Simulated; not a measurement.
# States layer by layer in Li/W(110)

The density of states of Li/W(110), projected onto the atoms of each layer (PBE, 6 × 6 k-points in the plane). Symbols along the top name the layers, the dashed line is the Fermi level. The brightest or darkest 1 % of values share one colour.

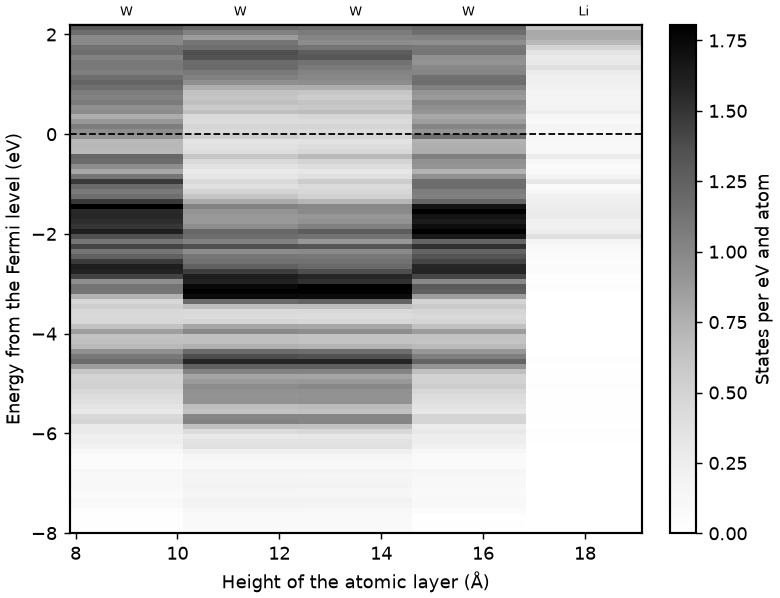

Within 1 eV of the Fermi level the W layer at 9.0 Å has the most states, 0.99 per eV and atom, and the Li layer at 18.0 Å (one atom a cell, where full layers have four) the fewest, 0.16. There is one Li atom to 28.2 Å² of surface. Li sits on the upper face alone, in hollows; whether it would rather sit elsewhere isn't told here. The lower face is bare. Only some of the empty bands were computed, so the map stops below the last of them and may lack states near its top. Spin–orbit coupling is left out.

Cost of the run (relaxation of atoms and DOS, PBE, LiW16, 17 atoms, k-mesh 6×6×1, cutoff 420 eV): 6.3 min of wall time on 4 threads of Arm Neoverse V1, shared host.
